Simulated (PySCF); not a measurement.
# C$_{2}$H$_{4}$Cl$_{4}$Sn$_{2}$: what the fields show

The calculation's input:

```
{"job": {"kind": "uv", "xc": "wB97X-D", "basis": "def2-SVPD", "ip": true, "nstates": 10}, "charge": 0, "multiplicity": 1}
Sn    -1.419115    -0.023045    -0.511985
Cl    -2.254098     1.493217    -2.083911
Cl    -3.085295    -1.529167     0.136935
C     -0.415836     0.940121     1.151519
Sn     1.439221     0.011582     0.518492
Cl     2.278560    -1.503276     2.089757
Cl     3.100073     1.521976    -0.133193
C      0.435220    -0.955893    -1.142129
H     -0.761987     0.600034     2.138249
H     -0.415742     2.038421     1.105427
H      0.432862    -2.053776    -1.087032
H      0.781608    -0.622955    -2.131150
```

Command:

```sh
OMP_NUM_THREADS=1 python probes_run.py task.json out
```

Geometry: PBE0-D3(BJ)/def2-SVP; core potentials replace the inner electrons of Sn.

Theory: PySCF, wB97X-D/def2-SVPD, SCF density, gas phase, scalar-relativistic core potentials on the heavy atoms.

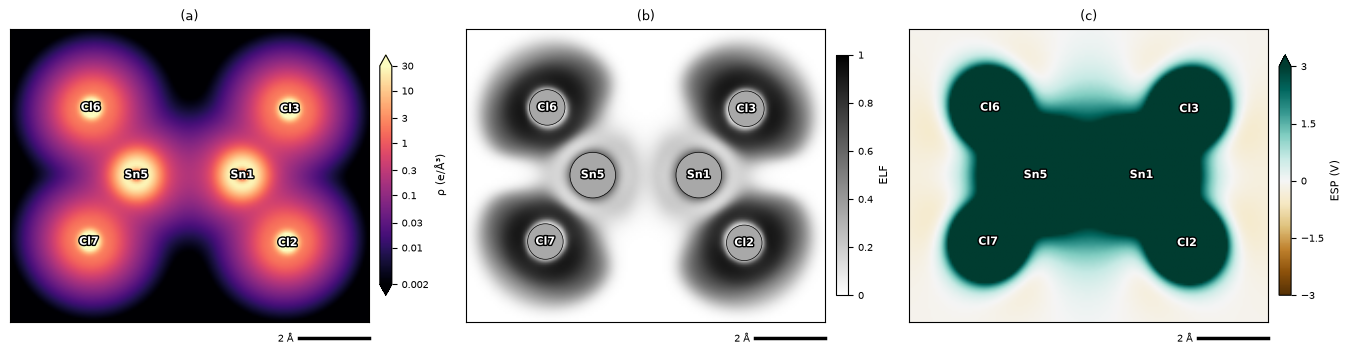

Figure 1. (a) electron density; (b) electron localisation function; (c) molecular electrostatic potential on the plane of atoms Cl6, Sn5 and Cl7. Grey discs cover the atomic cores in the ELF map.

**Read the bonding off the picture.**

- Atoms in the plane: Sn and Cl.
- Sn–Cl (2.34 Å): ρ is about 0.56 e/Å³ halfway; the ELF peaks at about 0.80 in the valence shell of Cl, 0.8 Å from its nucleus, and drops to about 0.15 between the two atoms.
- Sn–Sn (3.04 Å): ρ is about 0.22 e/Å³ halfway; the ELF is about 0.15 at the midpoint.
- The ELF also peaks beside Cl7, Cl2, Cl3 and Cl6, away from the bonds: lone-pair regions.
- In this plane, outside the dense part of the molecule, the potential is most negative (−0.5 V) near Cl2 and Cl6.

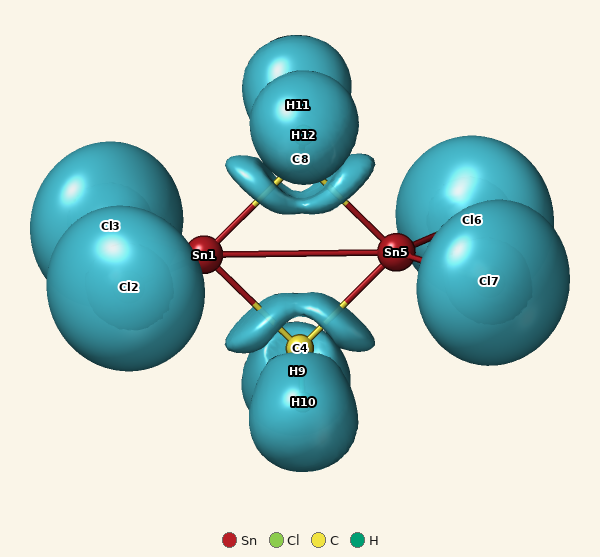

Figure 2. Isosurface of the ELF at 0.75 (cyan), seen at a tilt. Core shells and regions of very low density are left out.

**What do the ELF domains correspond to?**

The ELF exceeds this value in four regions around hydrogen nuclei, two regions wrapped around C (the valence shell of each) and four regions wrapped around Cl (the valence shell of each).


C–Sn (2.17 Å): the ELF peaks at about 0.90 in the valence shell of C, 0.7 Å from its nucleus, and drops to about 0.20 between the two atoms.

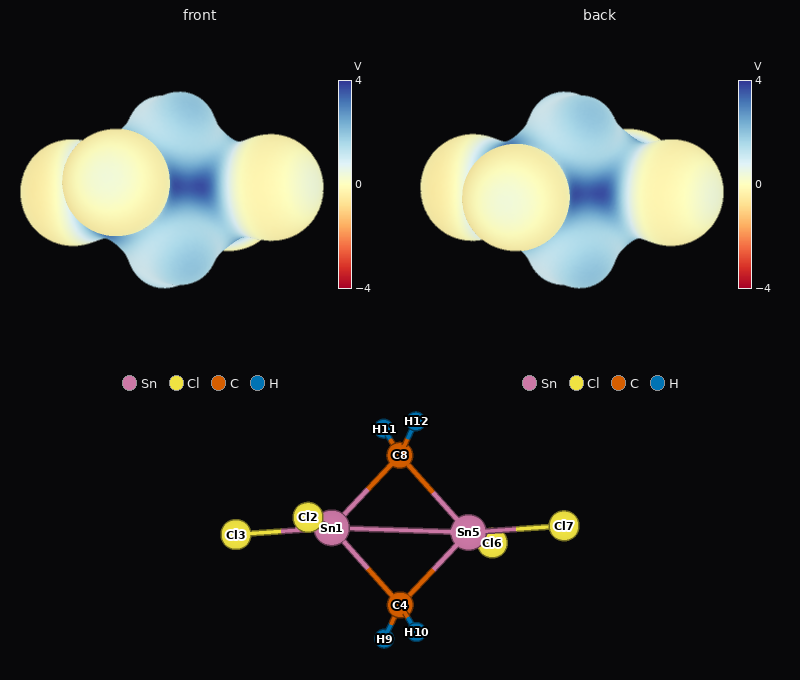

Figure 3. The molecular electrostatic potential painted on the density surface at 0.004 e/bohr³, seen from the front and from behind; the colour scale runs from red (negative) to blue (positive). The bare structure is drawn below in the same view.

**Where is the surface potential most negative and most positive?**

The most negative region (about −0.4 V, or −9 kcal/mol for a unit charge) lies over Cl2, Cl3, Cl6 and Cl7, the most positive (about +3.6 V, or +83 kcal/mol for a unit charge) over Sn1 and Sn5. Cl2 shows a σ-hole: about +0.4 V, or +9 kcal/mol for a unit charge at the tip opposite its bond, against about −0.2 V on its flanks. Cl3 shows a σ-hole: about +0.4 V, or +9 kcal/mol for a unit charge at the tip opposite its bond, against about −0.2 V on its flanks. Cl6 shows a σ-hole: about +0.4 V, or +9 kcal/mol for a unit charge at the tip opposite its bond, against about −0.2 V on its flanks. Cl7 shows a σ-hole: about +0.4 V, or +9 kcal/mol for a unit charge at the tip opposite its bond, against about −0.2 V on its flanks.

**What dipole moment does the calculation give?**

Its dipole moment is zero.

The TDDFT wB97X-D/def2-SVPD run behind this (12 atoms in its input) took 11 min (wall time) on one thread of Intel Xeon at 2.5 GHz, with a peak memory of 1.5 GiB. The host was shared with other jobs.
